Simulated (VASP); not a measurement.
Single-point calculation, with input and output: NiSe₂

System: NiSe₂ (P1, 3 atoms in the cell).
Method: DFT, LDA, plane waves, PAW (VASP 6.6.1).

The structure was built on a prototype by a generator. It belongs to a series of runs on one base structure; here: strained and displaced.

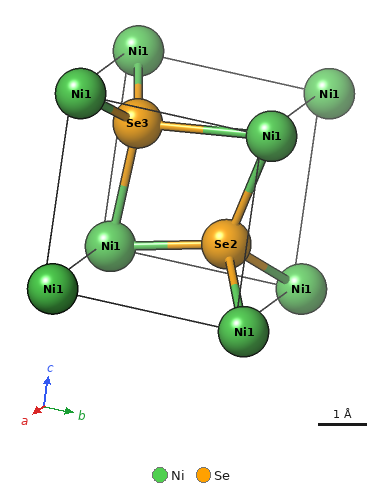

Fig. 1: The structure as given in the input (ball-and-stick view of the cell of the calculation, set on other vectors, seen slightly off an axis; atoms are numbered from 1 in the order of the input).

**Summary**

| quantity | value |
| --- | --- |
| outcome | converged |
| space group (tolerance 0.01 Å) | P1 (1) |
| electrons treated | 22 |
| free energy | −14.7134 eV |
| Fermi energy | 5.688 eV |
| band gap | none (metallic) |
| pressure | −8.14 GPa |
| largest force (length of the vector) | 0.346 eV/Å |
| hardware | 1 CPU thread, shared host |
| wall time | 91 s |
| peak memory | 0.23 GiB |

**Remarks**

The cell is under a tension of 8.1 GPa at this level, so it is not at its equilibrium volume.

**INCAR**
```
ENCUT = 520.000000
SIGMA = 0.020000
EDIFF = 1.00e-07
GGA = CA
PREC = Accurate
IBRION = -1
ISIF = 2
ISMEAR = -1
NBANDS = 18
NELM = 120
NSW = 0
LASPH = .TRUE.
LCHARG = .TRUE.
LELF = .TRUE.
LWAVE = .FALSE.
LREAL = .FALSE.
```

**KPOINTS**
```
KPOINTS created by Atomic Simulation Environment
0
Gamma
6 6 6
0 0 0
```

**POSCAR**
```
Ni Se
 1.0000000000000000
    -0.0011000000000000    2.9573999999999998    3.0548999999999999
     3.0169000000000001   -0.0562000000000000    3.1099000000000001
     3.0272999999999999    3.0228000000000002   -0.0665000000000000
 Ni  Se
   1   2
Cartesian
  2.8892932700000000  0.0950118000000000  3.0971295700000003
  1.5609763900000000  1.6921461600000001  1.6852957500000001
  4.6961121700000001  4.5054680600000001  4.6472186899999999
```

Run as:
```bash
mpirun -np 1 vasp_std
```

**OSZICAR**
```
N       E                     dE             d eps       ncg     rms          rms(c)
DAV:   1     0.122340670174E+03    0.12234E+03   -0.94141E+03  4032   0.122E+03
DAV:   2    -0.495410813870E+01   -0.12729E+03   -0.12106E+03  4344   0.247E+02
DAV:   3    -0.155420078310E+02   -0.10588E+02   -0.10308E+02  4974   0.763E+01
DAV:   4    -0.157687635344E+02   -0.22676E+00   -0.22583E+00  4892   0.108E+01
DAV:   5    -0.157722451604E+02   -0.34816E-02   -0.34811E-02  5448   0.143E+00    0.135E+01
DAV:   6    -0.224020826026E+02   -0.66298E+01   -0.46151E+01  4314   0.122E+02    0.262E+01
DAV:   7    -0.151368937896E+02    0.72652E+01   -0.10305E+01  4478   0.765E+01    0.679E+00
DAV:   8    -0.147409313136E+02    0.39596E+00   -0.34296E+00  4716   0.287E+01    0.319E+00
DAV:   9    -0.147169579820E+02    0.23973E-01   -0.57435E-01  4762   0.903E+00    0.755E-01
DAV:  10    -0.147150795306E+02    0.18785E-02   -0.12798E-02  5316   0.122E+00    0.500E-01
DAV:  11    -0.147136302918E+02    0.14492E-02   -0.33705E-03  4250   0.367E-01    0.203E-01
DAV:  12    -0.147134683210E+02    0.16197E-03   -0.33276E-04  5476   0.241E-01    0.113E-01
DAV:  13    -0.147133734084E+02    0.94913E-04   -0.19392E-04  4874   0.206E-01    0.305E-02
DAV:  14    -0.147133694239E+02    0.39845E-05   -0.42198E-05  6224   0.693E-02    0.667E-03
DAV:  15    -0.147133693923E+02    0.31587E-07   -0.19595E-06  4316   0.117E-02    0.283E-03
DAV:  16    -0.147133693436E+02    0.48676E-07   -0.10246E-07  2326   0.408E-03
   1 F= -.14713369E+02 E0= -.14711714E+02  d E =-.330991E-02
```

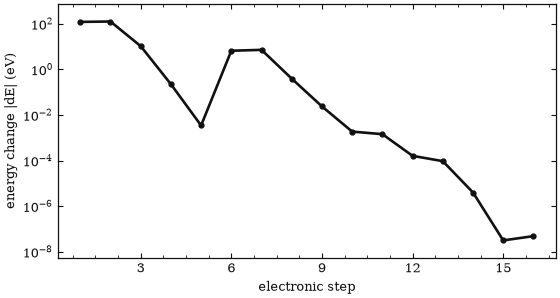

Fig. 2: Convergence of the self-consistent field: energy change |dE| against the electronic step. It takes 16 electronic steps. The density is held fixed in the first few steps, and dE rises again when its update begins.

**Parts of OUTCAR**
```
k-points           NKPTS =    112   k-points in BZ     NKDIM =    112   number of bands    NBANDS=     18

   NELECT =      22.0000    total number of electrons

   dimension x,y,z NGX =    32 NGY =   32 NGZ =   32
   dimension x,y,z NGXF=    64 NGYF=   64 NGZF=   64

  energy-cutoff  :      520.00
  volume of cell :       56.83
      direct lattice vectors                 reciprocal lattice vectors
    -0.001100000  2.957400000  3.054900000    -0.165364286  0.169206868  0.163476942
     3.016900000 -0.056200000  3.109900000     0.165965258 -0.162744979  0.157610581
     3.027300000  3.022800000 -0.066500000     0.164872167  0.162247367 -0.157009724

 k-points in reciprocal lattice and weights: KPOINTS created by Atomic Simulation Env
   0.00000000  0.00000000  0.00000000       0.005
   0.16666667  0.00000000  0.00000000       0.009
   0.33333333  0.00000000  0.00000000       0.009
   0.50000000  0.00000000  0.00000000       0.005
   0.00000000  0.16666667 -0.00000000       0.009
   0.16666667  0.16666667 -0.00000000       0.009
   0.33333333  0.16666667  0.00000000       0.009
   0.50000000  0.16666667  0.00000000       0.009
  -0.33333333  0.16666667  0.00000000       0.009
  -0.16666667  0.16666667  0.00000000       0.009
  -0.00000000  0.33333333 -0.00000000       0.009
   0.16666667  0.33333333 -0.00000000       0.009
   0.33333333  0.33333333  0.00000000       0.009
   0.50000000  0.33333333 -0.00000000       0.009
  -0.33333333  0.33333333 -0.00000000       0.009
  -0.16666667  0.33333333 -0.00000000       0.009
  -0.00000000  0.50000000 -0.00000000       0.005
   0.16666667  0.50000000 -0.00000000       0.009
   0.33333333  0.50000000  0.00000000       0.009
   0.50000000  0.50000000 -0.00000000       0.005
  -0.00000000 -0.00000000  0.16666667       0.009
   0.16666667 -0.00000000  0.16666667       0.009
   0.33333333  0.00000000  0.16666667       0.009
   0.50000000  0.00000000  0.16666667       0.009
  -0.33333333 -0.00000000  0.16666667       0.009
  -0.16666667 -0.00000000  0.16666667       0.009
  -0.00000000  0.16666667  0.16666667       0.009
   0.16666667  0.16666667  0.16666667       0.009
   0.33333333  0.16666667  0.16666667       0.009
   0.50000000  0.16666667  0.16666667       0.009
  -0.33333333  0.16666667  0.16666667       0.009
  -0.16666667  0.16666667  0.16666667       0.009
  -0.00000000  0.33333333  0.16666667       0.009
   0.16666667  0.33333333  0.16666667       0.009
   0.33333333  0.33333333  0.16666667       0.009
   0.50000000  0.33333333  0.16666667       0.009
  -0.33333333  0.33333333  0.16666667       0.009
  -0.16666667  0.33333333  0.16666667       0.009
  -0.00000000  0.50000000  0.16666667       0.009
   0.16666667  0.50000000  0.16666667       0.009
   0.33333333  0.50000000  0.16666667       0.009
   0.50000000  0.50000000  0.16666667       0.009
  -0.33333333  0.50000000  0.16666667       0.009
  -0.16666667  0.50000000  0.16666667       0.009
  -0.00000000 -0.33333333  0.16666667       0.009
   0.16666667 -0.33333333  0.16666667       0.009
   0.33333333 -0.33333333  0.16666667       0.009
   0.50000000 -0.33333333  0.16666667       0.009
  -0.33333333 -0.33333333  0.16666667       0.009
  -0.16666667 -0.33333333  0.16666667       0.009
  -0.00000000 -0.16666667  0.16666667       0.009
   0.16666667 -0.16666667  0.16666667       0.009
   0.33333333 -0.16666667  0.16666667       0.009
   0.50000000 -0.16666667  0.16666667       0.009
  -0.33333333 -0.16666667  0.16666667       0.009
  -0.16666667 -0.16666667  0.16666667       0.009
  -0.00000000 -0.00000000  0.33333333       0.009
   0.16666667 -0.00000000  0.33333333       0.009
   0.33333333 -0.00000000  0.33333333       0.009
   0.50000000 -0.00000000  0.33333333       0.009
  -0.33333333 -0.00000000  0.33333333       0.009
  -0.16666667 -0.00000000  0.33333333       0.009
  -0.00000000  0.16666667  0.33333333       0.009
   0.16666667  0.16666667  0.33333333       0.009
   0.33333333  0.16666667  0.33333333       0.009
   0.50000000  0.16666667  0.33333333       0.009
  -0.33333333  0.16666667  0.33333333       0.009
  -0.16666667  0.16666667  0.33333333       0.009
  -0.00000000  0.33333333  0.33333333       0.009
   0.16666667  0.33333333  0.33333333       0.009
   0.33333333  0.33333333  0.33333333       0.009
   0.50000000  0.33333333  0.33333333       0.009
  -0.33333333  0.33333333  0.33333333       0.009
  -0.16666667  0.33333333  0.33333333       0.009
  -0.00000000  0.50000000  0.33333333       0.009
   0.16666667  0.50000000  0.33333333       0.009
   0.33333333  0.50000000  0.33333333       0.009
   0.50000000  0.50000000  0.33333333       0.009
  -0.33333333  0.50000000  0.33333333       0.009
  -0.16666667  0.50000000  0.33333333       0.009
   0.00000000 -0.33333333  0.33333333       0.009
   0.16666667 -0.33333333  0.33333333       0.009
   0.33333333 -0.33333333  0.33333333       0.009
   0.50000000 -0.33333333  0.33333333       0.009
  -0.33333333 -0.33333333  0.33333333       0.009
  -0.16666667 -0.33333333  0.33333333       0.009
  -0.00000000 -0.16666667  0.33333333       0.009
   0.16666667 -0.16666667  0.33333333       0.009
   0.33333333 -0.16666667  0.33333333       0.009
   0.50000000 -0.16666667  0.33333333       0.009
  -0.33333333 -0.16666667  0.33333333       0.009
  -0.16666667 -0.16666667  0.33333333       0.009
  -0.00000000 -0.00000000  0.50000000       0.005
   0.16666667 -0.00000000  0.50000000       0.009
   0.33333333  0.00000000  0.50000000       0.009
   0.50000000 -0.00000000  0.50000000       0.005
  -0.00000000  0.16666667  0.50000000       0.009
   0.16666667  0.16666667  0.50000000       0.009
   0.33333333  0.16666667  0.50000000       0.009
   0.50000000  0.16666667  0.50000000       0.009
  -0.33333333  0.16666667  0.50000000       0.009
  -0.16666667  0.16666667  0.50000000       0.009
  -0.00000000  0.33333333  0.50000000       0.009
   0.16666667  0.33333333  0.50000000       0.009
   0.33333333  0.33333333  0.50000000       0.009
   0.50000000  0.33333333  0.50000000       0.009
  -0.33333333  0.33333333  0.50000000       0.009
  -0.16666667  0.33333333  0.50000000       0.009
  -0.00000000  0.50000000  0.50000000       0.005
   0.16666667  0.50000000  0.50000000       0.009
   0.33333333  0.50000000  0.50000000       0.009
   0.50000000  0.50000000  0.50000000       0.005

 E-fermi :   5.6876

 k-point     1 :       0.0000    0.0000    0.0000
  band No.  band energies     occupation
      1     -10.0150      2.00000
      2      -5.6091      2.00000
      3       0.6563      2.00000
      4       0.7226      2.00000
      5       0.9894      2.00000
      6       3.5134      2.00000
      7       3.6760      2.00000
      8       4.7520      2.00000
      9       5.2125      2.00000
     10       5.2618      2.00000
     11       5.5755      1.99268
     12       5.6640      1.53152
     13       5.8973      0.00006
     14       9.1144      0.00000
     15       9.1176      0.00000
     16       9.4291      0.00000
     17      10.2103      0.00000
     18      12.8724      0.00000

 k-point     2 :       0.1667    0.0000    0.0000
  band No.  band energies     occupation
      1      -9.7797      2.00000
      2      -5.9849      2.00000
      3       0.7948      2.00000
      4       0.9396      2.00000
      5       1.2820      2.00000
      6       3.0319      2.00000
      7       3.4292      2.00000
      8       3.6762      2.00000
      9       4.7761      2.00000
     10       4.8548      2.00000
     11       5.2805      2.00000
     12       5.7636      0.04387
     13       5.9040      0.00004
     14       9.8134      0.00000
     15       9.9392      0.00000
     16      10.3008      0.00000
     17      10.8235      0.00000
     18      13.7654      0.00000

 k-point     3 :       0.3333    0.0000    0.0000
  band No.  band energies     occupation
      1      -9.1306      2.00000
      2      -6.8615      2.00000
      3       1.1482      2.00000
      4       1.3126      2.00000
      5       1.3724      2.00000
      6       2.5758      2.00000
      7       2.7996      2.00000
      8       2.9358      2.00000
      9       4.0682      2.00000
     10       4.1621      2.00000
     11       4.7167      2.00000
     12       5.6860      1.04104
     13       5.7817      0.01801
     14      10.7313      0.00000
     15      11.6235      0.00000
     16      12.0482      0.00000
     17      13.2162      0.00000
     18      15.8514      0.00000

 k-point     4 :       0.5000    0.0000    0.0000
  band No.  band energies     occupation
      1      -8.4831      2.00000
      2      -7.6041      2.00000
      3       0.7851      2.00000
      4       1.7440      2.00000
      5       2.0002      2.00000
      6       2.0340      2.00000
      7       2.2268      2.00000
      8       3.1197      2.00000
      9       3.8040      2.00000
     10       3.8992      2.00000
     11       4.2804      2.00000
     12       5.6548      1.67586
     13       5.7608      0.05023
     14      12.1457      0.00000
     15      12.5193      0.00000
     16      13.5045      0.00000
     17      14.0444      0.00000
     18      15.1893      0.00000

 k-point     5 :       0.0000    0.1667   -0.0000
  band No.  band energies     occupation
      1      -9.7897      2.00000
      2      -6.0125      2.00000
      3       0.7484      2.00000
      4       0.8980      2.00000
      5       1.2656      2.00000
      6       3.3127      2.00000
      7       3.5192      2.00000
      8       4.1251      2.00000
      9       4.4103      2.00000
     10       4.9665      2.00000
     11       5.2562      2.00000
     12       5.6856      1.05150
     13       5.8092      0.00458
     14       9.2422      0.00000
     15       9.9097      0.00000
     16      10.6639      0.00000
     17      10.9581      0.00000
     18      13.7404      0.00000

 [... the levels of 106 k-points are left out ...]

 k-point   112 :       0.5000    0.5000    0.5000
  band No.  band energies     occupation
      1      -8.2717      2.00000
      2      -7.8902      2.00000
      3       1.1250      2.00000
      4       1.2922      2.00000
      5       1.8458      2.00000
      6       2.2990      2.00000
      7       2.5577      2.00000
      8       3.0470      2.00000
      9       3.7748      2.00000
     10       4.0514      2.00000
     11       4.3577      2.00000
     12       5.4150      2.00000
     13       5.8594      0.00037
     14      11.2031      0.00000
     15      13.0079      0.00000
     16      13.1922      0.00000
     17      13.9325      0.00000
     18      15.5250      0.00000

  Total       -2.8407001     -2.7478772     -3.0757594      0.2389090     -0.2423256      0.2980401
  in kB      -80.0929968    -77.4758723    -86.7204501      6.7359932     -6.8323254      8.4031827
  external PRESSURE =     -81.4297731 kB  Pullay stress =       0.0000000 kB

 POSITION                                       TOTAL-FORCE (eV/Angst)
 -----------------------------------------------------------------------------------
      2.88929      0.09501      3.09713        -0.019701     -0.003142     -0.093123
      1.56098      1.69215      1.68530         0.219660     -0.202268     -0.100310
      4.69611      4.50547      4.64722        -0.199959      0.205410      0.193433
 -----------------------------------------------------------------------------------
    total drift:                               -0.000054      0.000336      0.000035

  FREE ENERGIE OF THE ION-ELECTRON SYSTEM (eV)
  ---------------------------------------------------
  free  energy   TOTEN  =       -14.7133693436 eV

  energy  without entropy=      -14.7100594354  energy(sigma->0) =      -14.71171439
```

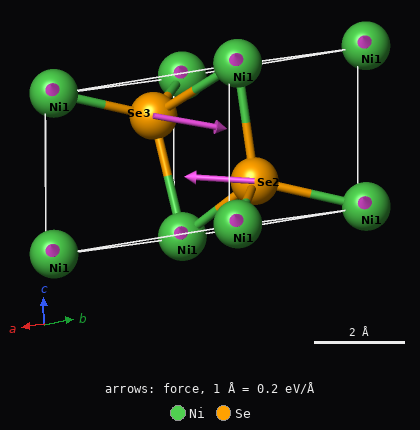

Fig. 3: Forces on the atoms as pink arrows (ball-and-stick view of the cell of the calculation, set on other vectors, seen at an oblique angle; atoms are numbered from 1 in the order of the input). The largest act on Se3 (0.35 eV/Å); Se2 (0.31 eV/Å). The geometry is not a stationary point of this energy.

Hardware: one MPI rank of Intel Xeon Platinum 8488C. The machine was shared with other jobs.
